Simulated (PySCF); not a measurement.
# C5H6O2Si (SMILES O=COC1=C[SiH2]C=C1): what the fields show

```yaml
atoms:
  - { symbol: O, position_ang: [3.4926, 1.2069, 0.5688] }
  - { symbol: C, position_ang: [3.3482, 0.0485, 0.3266] }
  - { symbol: O, position_ang: [2.1870, -0.6209, 0.2194] }
  - { symbol: C, position_ang: [0.9512, -0.0422, 0.3867] }
  - { symbol: C, position_ang: [0.6342, 1.2387, 0.6705] }
  - { symbol: Si, position_ang: [-1.2318, 1.2886, 0.7436] }
  - { symbol: C, position_ang: [-1.3993, -0.5425, 0.3644] }
  - { symbol: C, position_ang: [-0.1494, -1.0208, 0.2211] }
  - { symbol: H, position_ang: [4.1711, -0.6738, 0.1505] }
  - { symbol: H, position_ang: [1.3800, 2.0172, 0.8065] }
  - { symbol: H, position_ang: [-1.7804, 1.6734, 2.0797] }
  - { symbol: H, position_ang: [-1.8516, 2.1706, -0.2923] }
  - { symbol: H, position_ang: [-2.2813, -1.1773, 0.2641] }
  - { symbol: H, position_ang: [0.1094, -2.0606, -0.0047] }
```

Geometry: PBE0-D3(BJ)/def2-SVP.

Level of theory: PBE0/pcSseg-1, SCF density, gas phase, non-relativistic (PySCF 2.14.0).

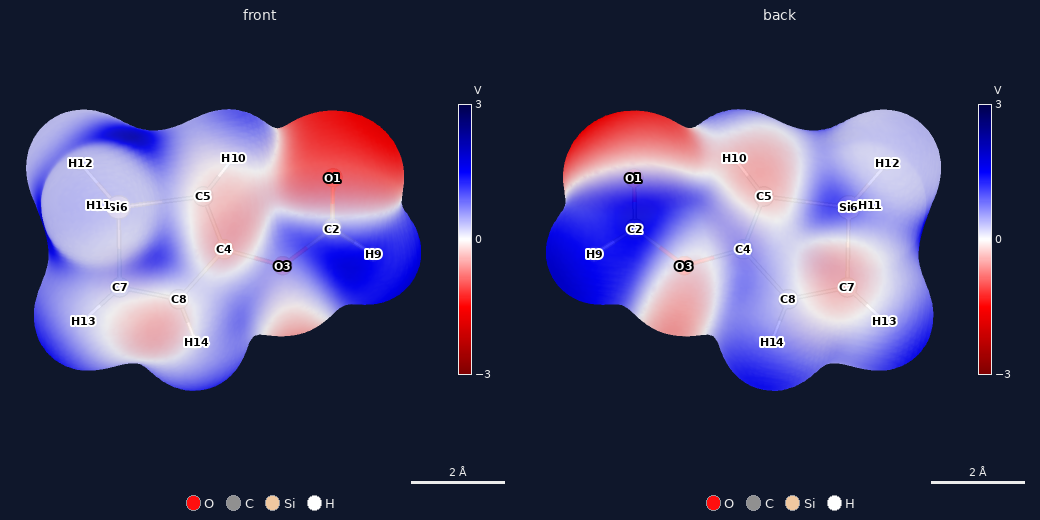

Figure 1. The molecular electrostatic potential painted on the density surface at 0.004 e/bohr³, seen from the front and from behind; the colour scale runs from red (negative) to blue (positive).

**Where is the surface potential most negative and most positive?**

The most negative region (about −1.6 V) lies over O1, the most positive (about +2.0 V) over Si6. O1 is a likely acceptor of a hydrogen bond.

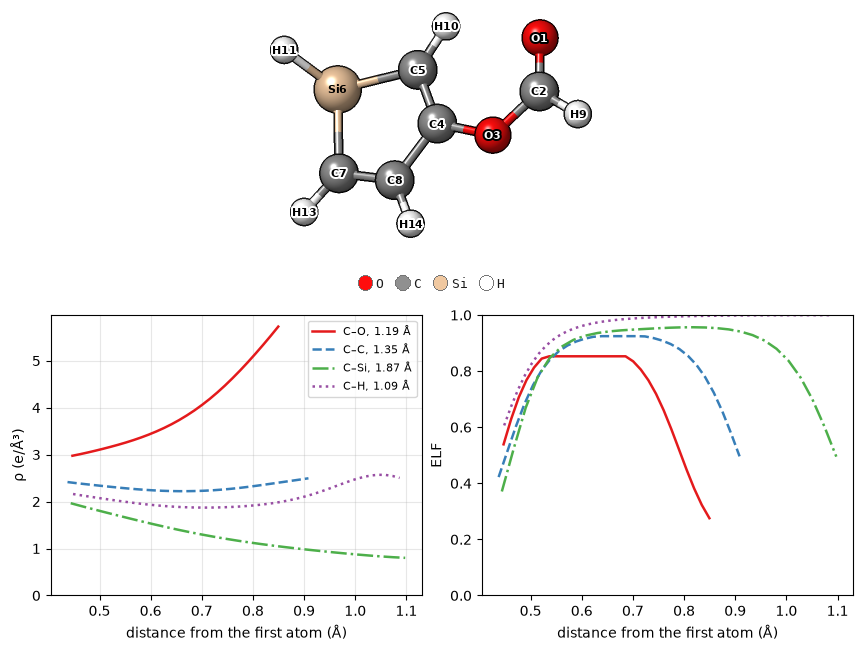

Figure 2. Electron density and electron localisation function along straight lines between neighbouring atoms. The curves leave out the atomic cores. The structure is drawn too.

**What kind of bonding do the profiles show?**

C–O (1.19 Å): the density is about 3.4 e/Å³ at the midpoint; the ELF peaks at about 0.85 between the atoms; a multiple bond.
C–C (1.35 Å): the density is about 2.2 e/Å³ at the midpoint; the ELF peaks at about 0.90 between the atoms: localised, covalent bonding.
C–Si (1.87 Å): ρ is about 0.94 e/Å³ halfway; the ELF peaks at about 0.95 between the atoms; localised, covalent bonding.
C–H (1.09 Å): the density is about 2 e/Å³ at the midpoint; the ELF climbs to about 1 towards the hydrogen, as it does in any bond to H (a covalent bond by its length).

The PBE0/pcSseg-1 NMR shielding run behind this (14 atoms in its input) took 67 s on one thread of Intel Xeon at 2.5 GHz, with a peak memory of 0.82 GiB. The host was shared with other jobs.
